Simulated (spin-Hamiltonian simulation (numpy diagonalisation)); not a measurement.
# A muon bound to an electron: polarisation and precession

Computed from the exact levels of a muon and an electron spin that couple to one another. The muon's hyperfine coupling is 1850 MHz along its axis and 1670 MHz across it; the field makes 35.3° with the axis. In the right-hand plot larger points have a larger amplitude, and those under 0.02 are left out.

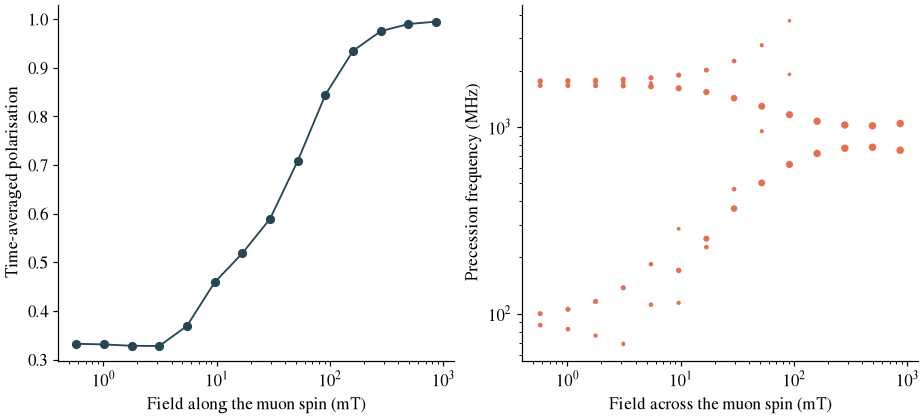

At the lowest field the muon keeps 33 % of its polarisation on average; at 865 mT along its spin it keeps 99 %. The field decouples it from the electron. At 865 mT across the spin two frequencies remain, 750.49 and 1043.6 MHz. Their sum, 1794 MHz, is the coupling for this field direction, √(A∥² cos²θ + A⊥² sin²θ).
